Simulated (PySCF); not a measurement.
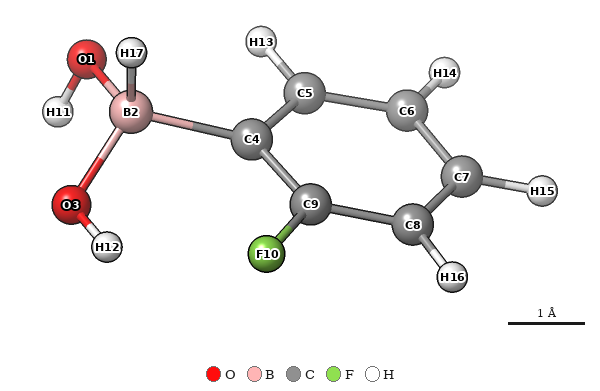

**Figure 1.** The input geometry (ball-and-stick view, seen at a tilt; atoms are numbered from 1 in the order of the input). Bond lengths as drawn: B–C 1.66 Å, B–H 1.26 Å, B–O 1.47 to 1.48 Å, C–C 1.39 to 1.40 Å, C–F 1.37 Å, C–H 1.09 to 1.10 Å and H–O 0.96 Å.

Run report: C6H7BFO2 (charge −1), NMR shielding calculation

C6H7BFO2, charge −1, SMILES O[BH-](O)c1ccccc1F, computed with GIAO PBE0/pcSseg-1 NMR shielding, non-relativistic, gas phase (PySCF 2.14.0).

The geometry comes from this level: PBE0-D3(BJ)/ma-def2-SVP. Figures and captions count atoms from 1; the log counts them from 0 in places.

## Input
```
{"job": {"kind": "nmr", "xc": "PBE0", "basis": "pcSseg-1", "pop": false}, "charge": -1, "multiplicity": 1}
O      2.605465    -1.384775     0.400485
B      2.118775    -0.001264     0.375191
O      2.780003     0.688319    -0.755439
C      0.463654     0.030399     0.201181
C     -0.305130    -1.125442     0.416531
C     -1.700282    -1.142549     0.337148
C     -2.395071     0.029331     0.032500
C     -1.675994     1.204759    -0.192377
C     -0.288646     1.162151    -0.101368
F      0.361594     2.339100    -0.338070
H      2.817393    -1.595734    -0.513922
H      2.345210     1.530318    -0.905619
H      0.247741    -2.040582     0.655287
H     -2.249799    -2.073139     0.512601
H     -3.487071     0.034157    -0.033776
H     -2.174174     2.146140    -0.438679
H      2.352112     0.536914     1.490443
```

The first line tells a small driver script what to run in PySCF; the rest is the geometry in Å.

Launched with:
```bash
OMP_NUM_THREADS=1 python <driver script> task.json out
```

## What the program printed
```
coarse grid: 15200 points
cycle   1  E = -507.1734901296  dE =  1.509e+00  |g| = 1.086e+00  |ddm| = 3.958e+00
cycle   2  E = -506.9012212680  dE =  2.723e-01  |g| = 1.626e+00  |ddm| = 3.748e+00
cycle   3  E = -507.4098871630  dE = -5.087e-01  |g| = 1.433e-01  |ddm| = 2.690e+00
cycle   4  E = -507.4138280833  dE = -3.941e-03  |g| = 6.612e-02  |ddm| = 2.186e-01
cycle   5  E = -507.4147323583  dE = -9.043e-04  |g| = 2.686e-02  |ddm| = 8.915e-02
cycle   6  E = -507.4149218934  dE = -1.895e-04  |g| = 5.639e-03  |ddm| = 3.316e-02
cycle   7  E = -507.4149298682  dE = -7.975e-06  |g| = 1.214e-03  |ddm| = 6.268e-03
final grid: 150080 points
cycle   8  E = -507.4973923285  dE = -5.269e-05  |g| = 8.818e-03  |ddm| = 4.793e-02
cycle   9  E = -507.4973796562  dE =  1.267e-05  |g| = 1.215e-02  |ddm| = 2.063e-02
cycle  10  E = -507.4974087569  dE = -2.910e-05  |g| = 1.208e-03  |ddm| = 1.252e-02
cycle  11  E = -507.4974090236  dE = -2.667e-07  |g| = 2.838e-04  |ddm| = 1.347e-03
cycle  12  E = -507.4974090360  dE = -1.240e-08  |g| = 1.725e-04  |ddm| = 4.365e-04
cycle  13  E = -507.4974090442  dE = -8.242e-09  |g| = 3.004e-05  |ddm| = 2.204e-04
cycle  14  E = -507.4974090444  dE = -2.158e-10  |g| = 7.568e-06  |ddm| = 3.604e-05
```

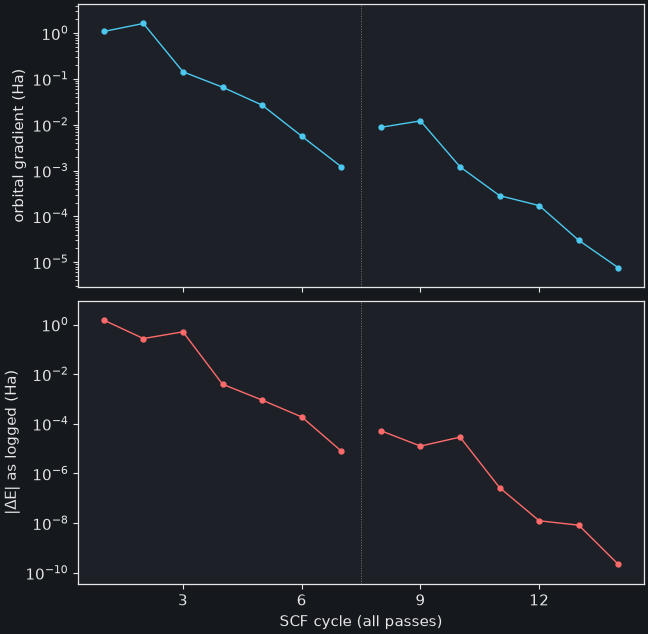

**Figure 2.** Convergence of the self-consistent field: orbital gradient and size of the energy change against the SCF cycle. The dotted line marks the change from a coarse to the final integration grid. The first 7 cycles use a coarse grid, the final grid takes over at cycle 8, and the field converges after 14 cycles in all.

```
converged SCF energy = -507.4974090444

GIAO shielding tensors (ppm)
atom      isotropic    diamagn.    paramagn.     s11        s22        s33       span
  0 O      288.121     385.834     -97.713    232.379    282.695    349.289    116.910
  1 B      103.519     182.581     -79.062     94.637     98.815    117.105     22.468
  2 O      288.953     389.900    -100.947    245.749    261.993    359.117    113.367
  3 C       19.113     261.843    -242.730    -85.722    -31.258    174.319    260.041
  4 C       41.876     252.775    -210.899    -67.463     24.538    168.553    236.016
  5 C       59.782     255.136    -195.353    -49.052     58.519    169.880    218.932
  6 C       60.871     255.534    -194.663    -41.776     57.713    166.676    208.452
  7 C       70.066     256.150    -186.084    -15.814     65.717    160.297    176.111
  8 C       10.535     251.697    -241.162    -76.189     38.237     69.558    145.747
  9 F      294.963     479.375    -184.412    224.393    305.178    355.317    130.924
 10 H       32.608      31.883       0.725     25.630     29.620     42.574     16.944
 11 H       31.585      33.100      -1.515     20.674     29.468     44.613     23.939
 12 H       23.277      32.639      -9.362     19.046     21.497     29.288     10.242
 13 H       24.674      31.499      -6.824     21.482     25.397     27.144      5.662
 14 H       24.808      30.744      -5.936     21.376     26.005     27.044      5.668
 15 H       24.936      31.177      -6.241     21.412     25.454     27.941      6.529
 16 H       27.145      28.879      -1.734     24.797     26.645     29.992      5.195
```

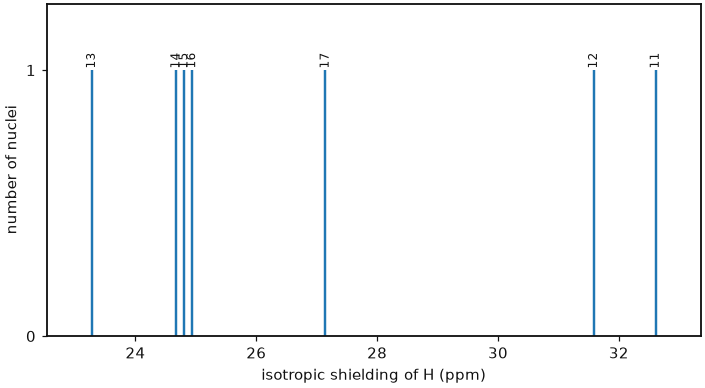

**Figure 3.** Isotropic shieldings of the hydrogen nuclei in this fixed geometry, labelled by atom number; shielding grows to the right, so chemical shift grows to the left. The least shielded is H13 (23.3 ppm), the most shielded H11 (32.6 ppm).

## Summary

```tsv
quantity	value
outcome	converged
total energy	−507.497409 hartree
HOMO	−1.51 eV
LUMO	3.69 eV
isotropic shielding, O	288.1 to 289.0 ppm
isotropic shielding, B	103.5 ppm
isotropic shielding, C	10.5 to 70.1 ppm
isotropic shielding, F	295.0 ppm
isotropic shielding, H	23.3 to 32.6 ppm
hardware	1 CPU thread, shared host
wall time	30 s
peak memory	1.2 GiB
```

Hardware used: one thread of Arm Neoverse V1. The machine was shared with other jobs.
